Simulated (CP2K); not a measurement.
# Pade/SZV-MOLOPT-SR-GTH (core potential) run of NSF3 (thiazyl trifluoride)

Aim: the vertical singlet–triplet gap of NSF3 (thiazyl trifluoride) at Pade/SZV-MOLOPT-SR-GTH (core potential), from 2 runs. 

The results are computed with CP2K 2026.2.

8 further runs of the same task are left out: 7 that didn't finish, 1 set aside as unsound or not needed.

### 1 The structure to begin with

NSF3: 5 atoms, total charge 0, spin state singlet. SMILES: `N#S(F)(F)F`. The shape is that of a PBE0-D4/def2-TZVP optimisation.

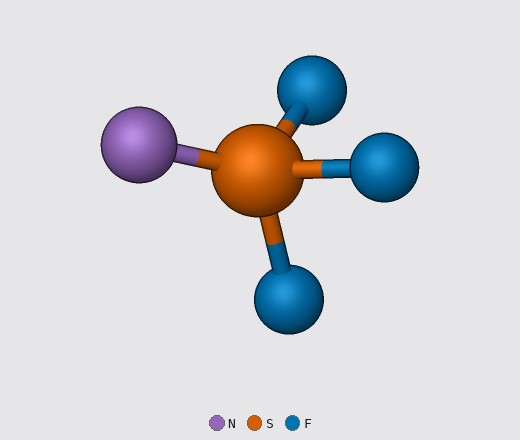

Viewed from a chosen angle; nitrogen purple, sulfur orange, fluorine blue.

### 2 A single-point energy at Pade/SZV-MOLOPT-SR-GTH (core potential)

The input, mol.inp:

```
&GLOBAL
   PROJECT mol
   RUN_TYPE ENERGY
   PRINT_LEVEL MEDIUM
&END GLOBAL
&FORCE_EVAL
   METHOD QUICKSTEP
   &DFT
      BASIS_SET_FILE_NAME BASIS_MOLOPT
      POTENTIAL_FILE_NAME GTH_POTENTIALS
      &QS
         METHOD GPW
         EPS_DEFAULT 1.0E-10
      &END QS
      &MGRID
         CUTOFF 400
         REL_CUTOFF 50
         NGRIDS 4
      &END MGRID
      &POISSON
         PERIODIC NONE
         POISSON_SOLVER MULTIPOLE
      &END POISSON
      &SCF
         SCF_GUESS ATOMIC
         EPS_SCF 1.0E-06
         MAX_SCF 30
         &OT
            MINIMIZER DIIS
            PRECONDITIONER FULL_ALL
         &END OT
         &OUTER_SCF
            EPS_SCF 1.0E-06
            MAX_SCF 10
         &END OUTER_SCF
      &END SCF
      &XC
         &XC_FUNCTIONAL PADE
         &END XC_FUNCTIONAL
      &END XC
      &PRINT
         &MOMENTS
            PERIODIC F
            REFERENCE COM
            MAX_MOMENT 1
         &END MOMENTS
         &MO_CUBES
            NLUMO 5
            NHOMO -1
            WRITE_CUBE F
         &END MO_CUBES
         &HIRSHFELD OFF
         &END HIRSHFELD
      &END PRINT
   &END DFT
   &SUBSYS
      &CELL
         ABC 9.1 9.2 9.5
         PERIODIC NONE
      &END CELL
      &COORD
         UNIT bohr
         N     -0.6607049    -0.0078424     3.0072724
         S     -0.0894596    -0.0010582     0.4072171
         F      1.9338890    -1.7750197    -0.7728602
         F     -2.0949882    -0.6001959    -1.6549088
         F      0.9112448     2.3840974    -0.9867205
      &END COORD
      &TOPOLOGY
         &CENTER_COORDINATES
         &END CENTER_COORDINATES
      &END TOPOLOGY
      &KIND N
         BASIS_SET SZV-MOLOPT-SR-GTH-q5
         POTENTIAL GTH-PADE-q5
      &END KIND
      &KIND S
         BASIS_SET SZV-MOLOPT-SR-GTH-q6
         POTENTIAL GTH-PADE-q6
      &END KIND
      &KIND F
         BASIS_SET SZV-MOLOPT-SR-GTH-q7
         POTENTIAL GTH-PADE-q7
      &END KIND
   &END SUBSYS
&END FORCE_EVAL
```

The run is started by

```sh
OMP_NUM_THREADS=1 cp2k.psmp -i mol.inp -o mol.out
```

The program printed:

```text
CP2K| version string:                                       CP2K version 2026.2
[...]
 GLOBAL| Method name                                                        CP2K
[...]
 GLOBAL| Run type                                                         ENERGY
[...]
 DFT| Spin restricted Kohn-Sham (RKS) calculation                            RKS
 DFT| Multiplicity                                                             1
[...]
 DFT| Charge                                                                   0
[...]
 FUNCTIONAL| PADE:
 QS| Method:                                                                 GPW
[...]
 QS| Density cutoff [a.u.]:                                                200.0
[...]
 QS| Relative density cutoff [a.u.]:                                        25.0
[...]
                             - Atoms:                                          5
[...]
                             - Spherical basis functions:                     20
[...]
 Number of electrons:                                                         32
[...]
     1 OT DIIS     0.15E+00    0.3     0.22624286       -90.5322075695 -9.05E+01
[...]
    29 OT DIIS     0.15E+00    0.3     0.00000051       -92.1359475871 -9.09E-12
  *** SCF run converged in    29 steps ***
[...]
  Overlap energy of the core charge distribution:               0.00000203403853
  Self energy of the core charge distribution:               -238.33028142253050
  Core Hamiltonian energy:                                     68.93981604342258
  Hartree energy:                                              95.96300822842646
  Exchange-correlation energy:                                -18.70849247049377
  Total energy:                                               -92.13594758713668
[...]
                     Mulliken Population Analysis
 #  Atom  Element  Kind  Atomic population                           Net charge
       1     N        1          5.510371                             -0.510371
       2     S        2          4.414819                              1.585181
       3     F        3          7.358252                             -0.358252
       4     F        3          7.358312                             -0.358312
       5     F        3          7.358246                             -0.358246
 # Total charge                             32.000000                 -0.000000
[...]
  Dipole moment [Debye]
    X=  0.2462584E-01 Y=  0.5563179E-03 Z= -0.1056993E+00  Total=      0.1085315
[...]
 HOMO - LUMO gap [eV] :    5.953227
 ENERGY| Total FORCE_EVAL ( QS ) energy [hartree]            -92.135947587136684
[...]
```

It took 11 s on 1 thread of Arm Neoverse V1, shared host; peak memory 0.67 GiB.

### 3 The triplet at the same level

The input, molecule.xyz:

```xyz
5

N     -0.349630    -0.004150     1.591380
S     -0.047340    -0.000560     0.215490
F      1.023370    -0.939300    -0.408980
F     -1.108620    -0.317610    -0.875740
F      0.482210     1.261610    -0.522150
```

The input, calc.inp:

```
&GLOBAL
    PROJECT_NAME calc
    RUN_TYPE ENERGY
    PRINT_LEVEL MEDIUM
&END GLOBAL

&FORCE_EVAL
    METHOD QS
    &DFT
        BASIS_SET_FILE_NAME BASIS_MOLOPT
        POTENTIAL_FILE_NAME GTH_POTENTIALS
        CHARGE 0
        MULTIPLICITY 3
        UKS T
        &QS
            METHOD GPW
            EPS_DEFAULT 1.0E-10
        &END QS
        &MGRID
            CUTOFF 400
            REL_CUTOFF 50
            NGRIDS 4
        &END MGRID
        &POISSON
            PERIODIC NONE
            POISSON_SOLVER MULTIPOLE
        &END POISSON
        &SCF
            SCF_GUESS ATOMIC
            EPS_SCF 1.0E-06
            MAX_SCF 40
            &OT ON
                MINIMIZER CG
                PRECONDITIONER FULL_SINGLE_INVERSE
                LINESEARCH 3PNT
            &END OT
            &OUTER_SCF
                EPS_SCF 1.0E-06
                MAX_SCF 10
            &END OUTER_SCF
        &END SCF
        # exchange and correlation
        &XC
            &XC_FUNCTIONAL PADE
            &END XC_FUNCTIONAL
        &END XC
        &PRINT
            &MOMENTS
                PERIODIC F
                REFERENCE COM
                MAX_MOMENT 1
            &END MOMENTS
            &MO_CUBES
                NLUMO 3
                NHOMO -1
                WRITE_CUBE F
            &END MO_CUBES
            &HIRSHFELD OFF
            &END HIRSHFELD
        &END PRINT
    &END DFT
    &SUBSYS
        &CELL
            ABC [angstrom] 9.1 9.2 9.5
            PERIODIC NONE
        &END CELL
        &TOPOLOGY
            COORD_FILE_NAME molecule.xyz
            COORD_FILE_FORMAT XYZ
            &CENTER_COORDINATES
            &END CENTER_COORDINATES
        &END TOPOLOGY
        &KIND N
            BASIS_SET SZV-MOLOPT-SR-GTH-q5
            POTENTIAL GTH-PADE-q5
        &END KIND
        &KIND S
            BASIS_SET SZV-MOLOPT-SR-GTH-q6
            POTENTIAL GTH-PADE-q6
        &END KIND
        &KIND F
            BASIS_SET SZV-MOLOPT-SR-GTH-q7
            POTENTIAL GTH-PADE-q7
        &END KIND
    &END SUBSYS
&END FORCE_EVAL
```

The run is started by

```sh
OMP_NUM_THREADS=1 cp2k.psmp -i calc.inp -o calc.out
```

The program printed:

```text
CP2K| version string:                                       CP2K version 2026.2
[...]
 GLOBAL| Method name                                                        CP2K
[...]
 GLOBAL| Run type                                                         ENERGY
[...]
 DFT| Spin unrestricted (spin-polarized) Kohn-Sham calculation               UKS
 DFT| Multiplicity                                                             3
[...]
 DFT| Charge                                                                   0
[...]
 FUNCTIONAL| PADE:
 QS| Method:                                                                 GPW
[...]
 QS| Density cutoff [a.u.]:                                                200.0
[...]
 QS| Relative density cutoff [a.u.]:                                        25.0
[...]
                             - Atoms:                                          5
[...]
                             - Spherical basis functions:                     20
[...]
 Number of electrons:                                                         17
[...]
     1 OT CG       0.64E-01    0.6     0.13690155       -90.3318085518 -9.03E+01
[...]
    35 OT CG       0.51E-01    0.7     0.00000099       -91.9129231643 -3.59E-11
  *** SCF run converged in    35 steps ***
[...]
  Overlap energy of the core charge distribution:               0.00000203403871
  Self energy of the core charge distribution:               -238.33028142253050
  Core Hamiltonian energy:                                     69.73218865166854
  Hartree energy:                                              95.47927485230817
  Exchange-correlation energy:                                -18.79410727978827
  Total energy:                                               -91.91292316430335
[...]
                     Mulliken Population Analysis
 #  Atom  Element  Kind  Atomic population (alpha,beta) Net charge  Spin moment
       1     N        1         3.166810     2.259778    -0.426588     0.907032
       2     S        2         2.446309     2.063363     1.490328     0.382946
       3     F        3         3.832362     3.502809    -0.335171     0.329553
       4     F        3         3.777555     3.586521    -0.364076     0.191034
       5     F        3         3.776964     3.587529    -0.364493     0.189435
 # Total charge and spin       17.000000    15.000000     0.000000     2.000000
[...]
  Dipole moment [Debye]
    X= -0.1657401E+00 Y= -0.3954829E-01 Z=  0.9180906E+00  Total=      0.9337688
[...]
 HOMO - LUMO gap [eV] :    0.084281
 ENERGY| Total FORCE_EVAL ( QS ) energy [hartree]            -91.912923164303351
[...]
```

Wall time 2 min (1 thread of Arm Neoverse V1, shared host); peak memory 0.73 GiB.

### 4 Results

At Pade/SZV-MOLOPT-SR-GTH (core potential):

| quantity | value |
| --- | --- |
| singlet: total energy | -92.13595 Eh |
| singlet: dipole moment | 0.11 D |
| singlet: HOMO energy | -7.58 eV |
| singlet: LUMO energy | -1.63 eV |
| singlet: HOMO–LUMO gap | 5.95 eV |
| triplet: total energy | -91.91292 Eh |
| triplet: dipole moment | 0.93 D |
| triplet: HOMO energy (highest over α and β) | -1.16 eV |
| triplet: ⟨S²⟩ | 2.002 |
| vertical energy of the triplet above the singlet | 6.069 eV |

**Reading.** At this shape the triplet lies 6.07 eV (586 kJ/mol) above the singlet. In a minimal basis such a difference can be off by several eV, whatever the method.
